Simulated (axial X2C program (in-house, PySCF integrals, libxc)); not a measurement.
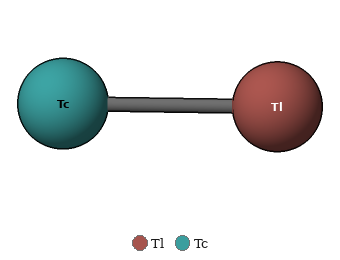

**Figure 1.** The molecule at the reference distance of 2.820 Å.

## TlTc: relativistic diatomic calculation

- system: TlTc, single determinant with Ω = 1 (not the lowest found). The distance is the PBE0 minimum at charge 0.
- method: expectation values, HF and Kohn-Sham, two-component X2C with atomic mean-field Coulomb and Gaunt terms, Tl dyall-cv3z, Tc dyall-cv3z (cores contracted) (axial X2C program (in-house, PySCF integrals, libxc))

## Input
```
{"zs": [81, 43], "q": 0, "bas": ["dyall-cv3z", "dyall-cv3z"], "r0": 2.72, "levels": ["PBE0", "HF", "r2SCAN", "B3LYP", "LDA"], "nst": 2}
```

The line is the task of a batch: nuclear charges, charge, bases, the levels to run, a first guess of the distance and further settings. This report covers the levels named above. The log is that of the reference distance, started from orbitals converged before.

The run was one of a batch that the task file lists, launched with:
```bash
python <driver script> task.json out
```

## Log
```
two-component X2C + atomic mean field  PBE0
basis functions 312  fitting functions 1539  grid points 5804
iter        total energy     max residual
   1     -24537.575721458     5.47e-05
   2     -24537.575721459     3.07e-06
converged
one-electron -34919.38613622  Coulomb 10265.47740790  exact exchange -127.00503996  xc functional -388.86200530  nuclear repulsion 653.59015093  atomic mean-field constant -21.39009881
```

## Expectation values by level of theory

```
                                             quantity   PBE0     HF  r2SCAN  B3LYP    LDA
effective field for an electron dipole moment (GV/cm)   12.9   27.6    18.0   3.87   3.12
           field gradient at the first nucleus (a.u.)  −10.4  −7.15   −10.3  −9.87  −9.50
          field gradient at the second nucleus (a.u.)  −1.46  −1.48   −1.51  −1.36  −1.67
                           A∥/gI, first nucleus (MHz)   −689  −1820    −129   −593   −568
                          A∥/gI, second nucleus (MHz)    568    674     873    303    666
```

Each column comes from one determinant with 2 or more unpaired spinors, which can mix states, in a basis with contracted cores. The levels disagree widely: the effective field runs from 3.12 to 27.6 GV/cm, A∥/gI at the first nucleus runs from −1820 to −129 MHz and A∥/gI at the second nucleus runs from 303 to 873 MHz. They may not all have settled in the same state, and these values aren't reliable properties of the molecule.

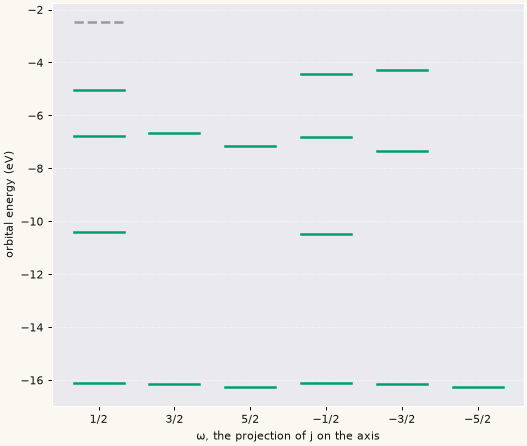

**Figure 2.** Orbital energies (PBE0) near the frontier at 2.82 Å, filled (solid) and empty (dashed). The highest filled spinor (−3/2; 84 % Tc d, 13 % Tl p) lies at −4.27 eV, the lowest empty one (1/2; 56 % Tl p, 31 % Tc d) at −2.46 eV.

## Summary

```
   quantity                                                                 value
    outcome                       converged; the levels of theory disagree widely
   hardware  1 thread of Arm Neoverse V1, 24 GiB of memory available, shared host
  wall time                                                                  17 s
peak memory                                                              0.87 GiB
```
